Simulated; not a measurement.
# Electron bands of 1T-HgF₂ monolayer

1T-HgF₂ monolayer; a = 3.666 Å in the plane. The plot shows bands calculated with the PBE functional (a plane-wave cutoff of 420 eV and 18 × 18 × 1 k-points). Zero is the top of the valence band.

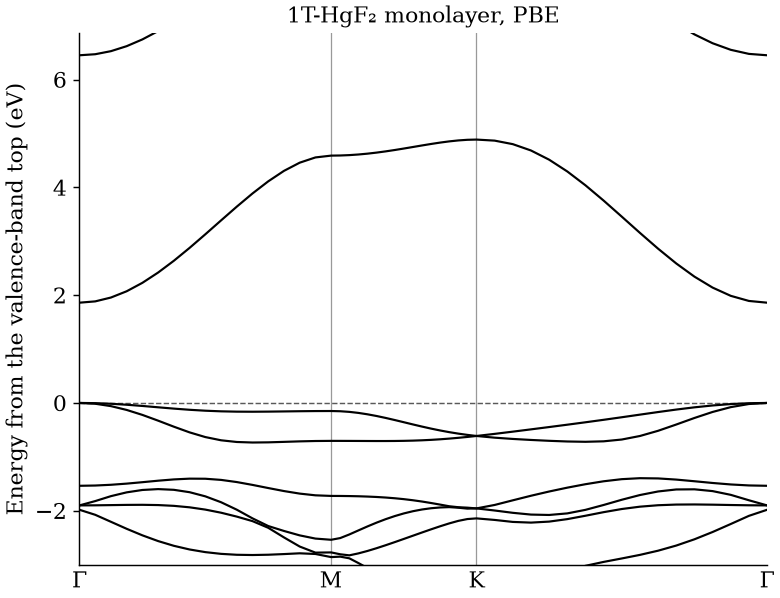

Both band edges lie at Γ on this path. The smallest gap on the path, 1.86 eV, is a vertical one to within 0.01 eV. The top valence bands (2 of them) reach down to −0.7 eV. Gaps from PBE tend to fall short of measured ones, often by a third or more. Spin–orbit coupling is left out.

```
point  highest filled (eV)  lowest empty (eV)  difference (eV)
    Γ                 0.00               1.86             1.86
    M                −0.15               4.59             4.74
    K                −0.61               4.89             5.50
```

Measured cost: 19 s on 2 threads of Intel Xeon Platinum 8375C at 2.90GHz (Ice Lake), shared host (SCF, bands and DOS, PBE-D3(BJ), HgF2, 3 atoms, k-mesh 18×18×1, cutoff 420 eV).
